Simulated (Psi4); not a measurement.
## Geometry relaxation of GaCl

System: GaCl, SMILES [Cl][Ga].
Method: M06-2X/pcseg-1, RKS (Psi4 1.11).

The geometry comes from this level: PBE0-D4/def2-TZVP.

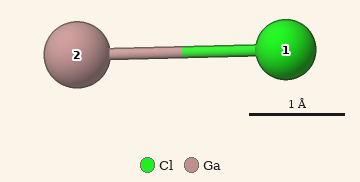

*The structure as given in the input (ball-and-stick view, seen at a tilt; atoms are numbered from 1 in the order of the input). Sticks mark near contacts.*

Input file (clga_ase.py):
```python
import numpy as np
from ase.calculators.psi4 import Psi4
from ase.io import read
from ase.optimize import LBFGS

a = read('clga.xyz')
calc = Psi4(atoms=a, method='m06-2x', basis='pcseg-1', memory='1600MB', num_threads=1, charge=0, multiplicity=1, label='clga')
calc.psi4.set_options({'df_basis_scf': 'def2-universal-jkfit'})
a.calc = calc

opt = LBFGS(a)
done = opt.run(fmax=0.05, steps=40)
print('converged:', done)
for s, p in zip(a.symbols, a.positions):
    print(f'{s:2s} {p[0]:12.6f} {p[1]:12.6f} {p[2]:12.6f}')
```

File clga.xyz:
```
2
ClGa
Cl     0.000000     0.000000    -0.023560
Ga     0.000000     0.000000     2.192160
```

Launch command:
```bash
python clga_ase.py
```

Log:
```
gradient() will perform analytic gradient computation.

   => Loading Basis Set <=

    Name: PCSEG-1
    Role: ORBITAL
    Keyword: BASIS

         ---------------------------------------------------------
                                   SCF
                              RKS Reference
                        1 Threads,   1525 MiB Core
         ---------------------------------------------------------

  ==> Geometry <==

    Molecular point group: c1
    Full point group: C_inf_v

    Geometry (in Angstrom), charge = 0, multiplicity = 1:

       Center              X                  Y                   Z               Mass
    ------------   -----------------  -----------------  -----------------  -----------------
         CL          -0.000000000001    -0.000000000000    -1.494385994839    34.968852682000
         GA           0.000000000001     0.000000000000     0.758165090981    68.925573500000

  Running in c1 symmetry.

  Rotational constants: A = ************  B =      0.14321  C =      0.14321 [cm^-1]
  Rotational constants: A = ************  B =   4293.37060  C =   4293.37060 [MHz]
  Nuclear repulsion =  123.804690503405055

  Charge       = 0
  Multiplicity = 1
  Electrons    = 48
  Nalpha       = 24
  Nbeta        = 24

  ==> Algorithm <==

  SCF Algorithm Type is DF.
  DIIS enabled.
  MOM disabled.
  Fractional occupation disabled.
  Guess Type is SAD.
  Energy threshold   = 1.00e-08
  Density threshold  = 1.00e-08
  Integral threshold = 1.00e-12

  ==> Primary Basis <==

  Basis Set: PCSEG-1
    Blend: PCSEG-1
    Number of shells: 19
    Number of basis functions: 45
    Number of Cartesian functions: 48
    Spherical Harmonics?: true
    Max angular momentum: 2

  ==> DFT Potential <==

   => LibXC <=

    Version 7.1.2

   => Composite Functional: M06-2X <=

    Deriv               =              1
    GGA                 =           TRUE
    Meta                =           TRUE

    Exchange Hybrid     =           TRUE
    MP2 Hybrid          =          FALSE

   => Exchange Functionals <=

    1.0000   XC_HYB_MGGA_X_M06_2X

   => Exact (HF) Exchange <=

    0.5400               HF

   => Correlation Functionals <=

    1.0000   XC_MGGA_C_M06_2X

   => LibXC Density Thresholds  <==

    XC_MGGA_C_M06_2X:  1.00E-12
    XC_HYB_MGGA_X_M06_2X:  1.00E-15

   => Molecular Quadrature <=

    Radial Scheme          =       TREUTLER
    Pruning Scheme         =           NONE
    Nuclear Scheme         =       TREUTLER

    Blocking Scheme        =         OCTREE
    BS radius alpha        =              1
    Pruning alpha          =              1
    Radial Points          =             75
    Spherical Points       =            302
    Total Points           =          42357
    Total Blocks           =            411
    Max Points             =            255
    Max Functions          =             44
    Weights Tolerance      =       1.00E-15

   => Loading Basis Set <=

    Name: DEF2-UNIVERSAL-JKFIT
    Role: JKFIT
    Keyword: DF_BASIS_SCF

  ==> Integral Setup <==

  DFHelper Memory: AOs need 0.007 GiB; user supplied 1.005 GiB.
  SCF_SUBTYPE=INCORE selected. In-core MEM_DF algorithm will be used.
  Using in-core AOs.

  ==> MemDFJK: Density-Fitted J/K Matrices <==

    J tasked:                   Yes
    K tasked:                   Yes
    wK tasked:                   No
    Memory [MiB]:              1028
    Algorithm:                 Core
    Schwarz Cutoff:           1E-12
    Mask sparsity (%):       2.2716
    Fitting Condition:        1E-10

   => Auxiliary Basis Set <=

  Basis Set: DEF2-UNIVERSAL-JKFIT
    Blend: DEF2-UNIVERSAL-JKFIT
    Number of shells: 98
    Number of basis functions: 394
    Number of Cartesian functions: 526
    Spherical Harmonics?: true
    Max angular momentum: 5

  Cached 100.0% of DFT collocation blocks in 0.113 [GiB].

  Minimum eigenvalue in the overlap matrix is 2.6796297788E-02.
  Reciprocal condition number of the overlap matrix is 8.6916402534E-03.
    Using symmetric orthogonalization.

  ==> Pre-Iterations <==

  SCF Guess: Superposition of Atomic Densities via on-the-fly atomic UHF (no occupation information).

   -------------------------
    Irrep   Nso     Nmo
   -------------------------
     A         45      45
   -------------------------
    Total      45      45
   -------------------------

  ==> Iterations <==

                           Total Energy        Delta E     RMS |[F,P]|

   @DF-RKS iter SAD: -2380.33508766399700   -2.38034e+03   0.00000e+00
   @DF-RKS iter   1: -2384.39514882357207   -4.06006e+00   1.89557e-02 ADIIS/DIIS
   @DF-RKS iter   2: -2384.76388055104508   -3.68732e-01   9.62520e-03 ADIIS/DIIS
   @DF-RKS iter   3: -2384.86025223373690   -9.63717e-02   2.31560e-03 ADIIS/DIIS
   @DF-RKS iter   4: -2384.86686306922638   -6.61084e-03   6.74276e-04 ADIIS/DIIS
   @DF-RKS iter   5: -2384.86748630653165   -6.23237e-04   7.41291e-05 DIIS
   @DF-RKS iter   6: -2384.86749419486841   -7.88834e-06   1.66164e-05 DIIS
   @DF-RKS iter   7: -2384.86749470583891   -5.10970e-07   3.24537e-06 DIIS
   @DF-RKS iter   8: -2384.86749473005420   -2.42153e-08   2.51193e-07 DIIS
   @DF-RKS iter   9: -2384.86749473041209   -3.57886e-10   3.27997e-08 DIIS
   @DF-RKS iter  10: -2384.86749473041618   -4.09273e-12   3.66982e-09 DIIS
  Energy and wave function converged.

  ==> Post-Iterations <==

   Electrons on quadrature grid:
      Ntotal   =   47.9999929730 ; deviation = -7.027e-06

    Orbital Energies [Eh]
    ---------------------

    Doubly Occupied:

       1A   -374.680161     2A   -102.598245     3A    -46.615379
       4A    -41.394085     5A    -41.394085     6A    -41.392766
       7A     -9.763636     8A     -7.490142     9A     -7.488083
      10A     -7.488083    11A     -5.789967    12A     -4.082909
      13A     -4.082909    14A     -4.078247    15A     -1.048675
      16A     -1.048670    17A     -1.047243    18A     -1.044231
      19A     -1.044231    20A     -0.871738    21A     -0.465369
      22A     -0.372725    23A     -0.372725    24A     -0.311115

    Virtual:

      25A     -0.040872    26A     -0.040872    27A      0.040497
      28A      0.176222    29A      0.261176    30A      0.261181
      31A      0.282695    32A      0.282695    33A      0.285534
      34A      0.320994    35A      0.320994    36A      0.334689
      37A      0.468923    38A      0.468923    39A      0.547803
      40A      0.725282    41A      0.825638    42A      0.825652
      43A      0.895289    44A      0.895289    45A      1.082712

    Final Occupation by Irrep:
              A
    DOCC [    24 ]
    NA   [    24 ]
    NB   [    24 ]

  @DF-RKS Final Energy: -2384.86749473041618

   => Energetics <=

    Nuclear Repulsion Energy =            123.8046905034050553
    One-Electron Energy =               -3566.7239860816316650
    Two-Electron Energy =                1106.8426487060266936
    DFT Exchange-Correlation Energy =     -48.7908478582168144
    Empirical Dispersion Energy =           0.0000000000000000
    VV10 Nonlocal Energy =                  0.0000000000000000
    Total Energy =                      -2384.8674947304161833

Computation Completed

Properties will be evaluated at   0.000000,   0.000000,   0.000000 [a0]

Properties computed using the SCF density matrix

 Multipole Moments:

 ------------------------------------------------------------------------------------
     Multipole            Electronic (a.u.)      Nuclear  (a.u.)        Total (a.u.)
 ------------------------------------------------------------------------------------

 L = 1.  Multiply by 2.5417464519 to convert [e a0] to [Debye]
 Dipole X            :          0.0000000           -0.0000000            0.0000000
 Dipole Y            :          0.0000000           -0.0000000            0.0000000
 Dipole Z            :          4.7063323           -3.5932086            1.1131237
 Magnitude           :                                                    1.1131237

 ------------------------------------------------------------------------------------

	total time  =          1 seconds =       0.02 minutes

         ------------------------------------------------------------
                                   SCF GRAD
         ------------------------------------------------------------

  ==> Geometry <==

    Molecular point group: c1
    Full point group: C_inf_v

    Geometry (in Angstrom), charge = 0, multiplicity = 1:

       Center              X                  Y                   Z               Mass
    ------------   -----------------  -----------------  -----------------  -----------------
         CL          -0.000000000001    -0.000000000000    -1.494385994839    34.968852682000
         GA           0.000000000001     0.000000000000     0.758165090981    68.925573500000

  Nuclear repulsion =  123.804690503405055

  ==> Basis Set <==

  Basis Set: PCSEG-1
    Blend: PCSEG-1
    Number of shells: 19
    Number of basis functions: 45
    Number of Cartesian functions: 48
    Spherical Harmonics?: true
    Max angular momentum: 2

  ==> DFJKGrad: Density-Fitted SCF Gradients <==

    Gradient:                    1
    J tasked:                  Yes
    K tasked:                  Yes
    wK tasked:                  No
    Integrals threads:           1
    Memory [MiB]:             1144
    Schwarz Cutoff:          1E-12
    Fitting Condition:       1E-10

   => Auxiliary Basis Set <=

  Basis Set: DEF2-UNIVERSAL-JKFIT
    Blend: DEF2-UNIVERSAL-JKFIT
    Number of shells: 98
    Number of basis functions: 394
    Number of Cartesian functions: 526
    Spherical Harmonics?: true
    Max angular momentum: 5

  ==> DFT Potential <==

   => LibXC <=

    Version 7.1.2

   => Composite Functional: M06-2X <=

    Deriv               =              1
    GGA                 =           TRUE
    Meta                =           TRUE

    Exchange Hybrid     =           TRUE
    MP2 Hybrid          =          FALSE

   => Exchange Functionals <=

    1.0000   XC_HYB_MGGA_X_M06_2X

   => Exact (HF) Exchange <=

    0.5400               HF

   => Correlation Functionals <=

    1.0000   XC_MGGA_C_M06_2X

   => LibXC Density Thresholds  <==

    XC_MGGA_C_M06_2X:  1.00E-12
    XC_HYB_MGGA_X_M06_2X:  1.00E-15

   => Molecular Quadrature <=

    Radial Scheme          =       TREUTLER
    Pruning Scheme         =           NONE
    Nuclear Scheme         =       TREUTLER

    Blocking Scheme        =         OCTREE
    BS radius alpha        =              1
    Pruning alpha          =              1
    Radial Points          =             75
    Spherical Points       =            302
    Total Points           =          42357
    Total Blocks           =            411
    Max Points             =            255
    Max Functions          =             44
    Weights Tolerance      =       1.00E-15

  -Total Gradient:
     Atom            X                  Y                   Z
    ------   -----------------  -----------------  -----------------
       1        0.000000000000    -0.000000000000    -0.000146281076
       2        0.000000000000    -0.000000000000    -0.000823271574

	total time  =          1 seconds =       0.02 minutes
```

Standard output:
```
Step     Time          Energy          fmax
LBFGS:    0 00:54:43   -64895.543257        0.463440
LBFGS:    1 00:54:44   -64895.547237        0.314338
LBFGS:    2 00:54:46   -64895.550016        0.042334
converged: True
Cl    -0.000000     0.000000    -0.040434
Ga     0.000000     0.000000     2.212117
```

Trajectory as extended XYZ (Å, eV, eV/Å), 3 frames, from step=0 to step=2:
```
2
Properties=species:S:1:pos:R:3:forces:R:3 step=0 energy=-64895.54379
Cl    0.0000    0.0000   -0.0236    0.0000   0.0000  -0.4061
Ga    0.0000    0.0000    2.1922    0.0000   0.0000   0.4634
2
Properties=species:S:1:pos:R:3:forces:R:3 step=1 energy=-64895.54777
Cl    0.0000    0.0000   -0.0318    0.0000   0.0000  -0.2610
Ga    0.0000    0.0000    2.1963    0.0000   0.0000   0.3143
2
Properties=species:S:1:pos:R:3:forces:R:3 step=2 energy=-64895.55054
Cl    0.0000    0.0000   -0.0480    0.0000   0.0000   0.0075
Ga    0.0000    0.0000    2.2046    0.0000   0.0000   0.0423
```

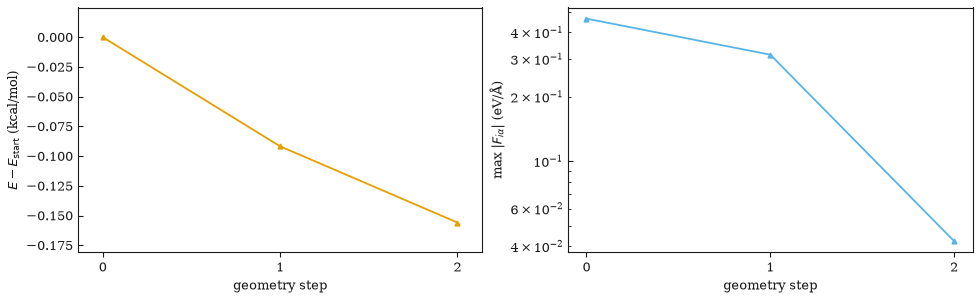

*Progress of the relaxation, step by step (steps are counted from 0).*

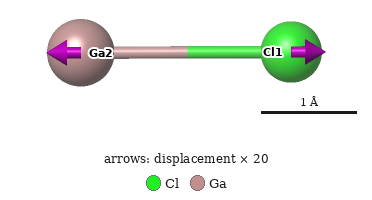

*The starting structure with the displacements as pink arrows, magnified 20 times (ball-and-stick view, seen at an oblique angle). The two geometries are laid on each other by the best rigid fit.*

After 2 geometry steps the energy has fallen by 0.16 kcal/mol. Largest force component: 0.46 eV/Å at the start, 0.042 eV/Å at the end. The largest moves after the best rigid fit, 0.018 Å, are those of Cl1 and Ga2. By element the largest moves are Ga 0.018 Å, Cl 0.018 Å. Distances before and after: Cl1–Ga2 2.216 → 2.253 Å. (Atoms are counted from 1 in the order of the input.)

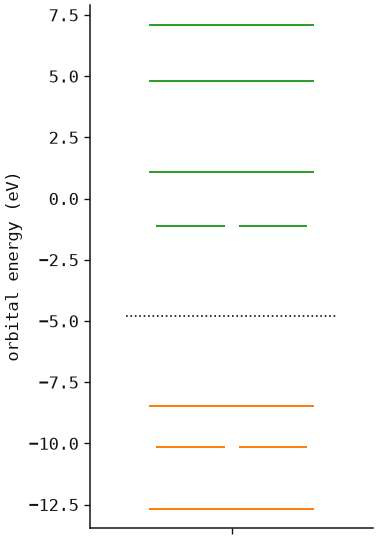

*Orbital energies near the frontier; the dotted line parts filled from empty levels, and levels within 0.02 eV of each other stand side by side.*

Highest filled −8.47 eV, lowest empty −1.11 eV, 7.36 eV apart.

Key numbers:

```json
{"quantity": "outcome", "value": "converged"}
{"quantity": "total energy", "value": "−2384.867495 hartree"}
{"quantity": "basis functions", "value": "45"}
{"quantity": "HOMO", "value": "−8.47 eV"}
{"quantity": "LUMO", "value": "−1.11 eV"}
{"quantity": "dipole moment", "value": "2.83 D"}
{"quantity": "hardware", "value": "1 thread of Intel Xeon (Granite Rapids), 32 GiB of memory available, shared host"}
{"quantity": "wall time", "value": "5.7 s"}
{"quantity": "peak memory", "value": "0.4 GiB"}
```
